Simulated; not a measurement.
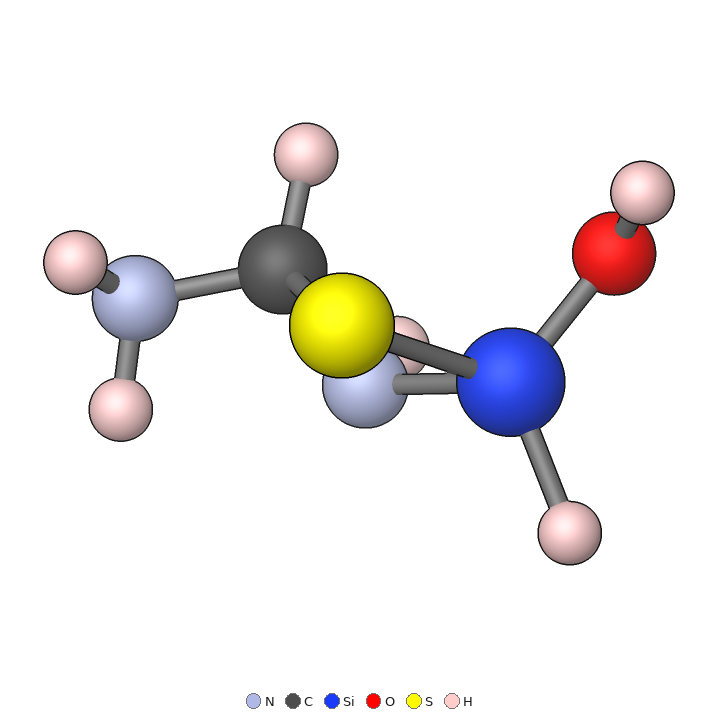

The picture shows the input geometry.

Input file:

```yaml
crystal:
  periodic: [false, false, false]
  atoms:
    - {symbol: N, position_ang: [-0.832300, 0.574200, 1.880200]}
    - {symbol: C, position_ang: [0.048200, 0.238100, 0.846000]}
    - {symbol: N, position_ang: [-0.521100, 0.705800, -0.440900]}
    - {symbol: Si, position_ang: [0.122900, -0.545300, -1.408000]}
    - {symbol: O, position_ang: [1.633200, -0.283000, -1.739900]}
    - {symbol: S, position_ang: [-0.176200, -1.511400, 0.421100]}
    - {symbol: H, position_ang: [-1.802200, 0.553900, 1.508600]}
    - {symbol: H, position_ang: [-0.812600, -0.014700, 2.643400]}
    - {symbol: H, position_ang: [1.092800, 0.546600, 1.107200]}
    - {symbol: H, position_ang: [-0.062500, 1.575800, -0.701300]}
    - {symbol: H, position_ang: [-0.853500, -0.869300, -2.511900]}
    - {symbol: H, position_ang: [2.240300, -1.025800, -1.570500]}
basis:
  gaussian: {orbitals: def2-SVP}
hamiltonian: {xc: pbe, dispersion: d4}
relax: {f_tol: 0.03, max_steps: 200}
```

Command:

```sh
dft run in.yaml --threads 2 --pin off --events-out ev --progress --plain --max-ram 22528MiB --backend cpu
```

Output (its end):

```
mean field -24850.71947314 eV, -913.2470962151 hartree, gradient 3.0e-5 eV, S^2 0.000000; 1 other end points of the search recorded, 0 dependent functions left out
the calculation of the forces begins
reference -24850.71951067 eV, -913.2470975943 hartree; 32, 32 occupied and 90, 90 virtual orbitals, 1394 factors
Total energy: -24851.04831849 eV, -913.2591810590 hartree
Atom 0 at    -1.059047     0.655224     1.754073 Å, force    -0.001133    -0.000543     0.000197 eV/Å
Atom 1 at     0.049105     0.236288     0.988393 Å, force    -0.000797    -0.000655     0.001378 eV/Å
Atom 2 at     0.048855     0.781903    -0.346646 Å, force    -0.000455    -0.007070     0.000555 eV/Å
Atom 3 at     0.139888    -0.619415    -1.377636 Å, force    -0.002396     0.005716     0.003083 eV/Å
Atom 4 at     1.475947    -0.773187    -2.375339 Å, force     0.006221    -0.001610    -0.002999 eV/Å
Atom 5 at     0.154543    -1.679329     0.490254 Å, force    -0.000217     0.001883    -0.000106 eV/Å
Atom 6 at    -1.950240     0.392991     1.315116 Å, force     0.000931     0.000327     0.000985 eV/Å
Atom 7 at    -1.034555     0.314863     2.721211 Å, force    -0.000287     0.000163    -0.001339 eV/Å
Atom 8 at     0.979334     0.408301     1.576675 Å, force     0.001458     0.000542     0.001428 eV/Å
Atom 9 at    -0.079953     1.789920    -0.456945 Å, force    -0.000711     0.001273    -0.002214 eV/Å
Atom 10 at    -0.973244    -0.825611    -2.355064 Å, force    -0.000056     0.000362     0.000245 eV/Å
Atom 11 at     2.326367    -0.737046    -1.900093 Å, force    -0.002558    -0.000388    -0.001212 eV/Å
Dipole moment:    -0.016082     0.401929     0.330411 e Å
```

The run behind this (12 atoms in its input) took 51 s of wall time on 2 threads of AMD EPYC 7R13. The host was shared, and the program was a development build.
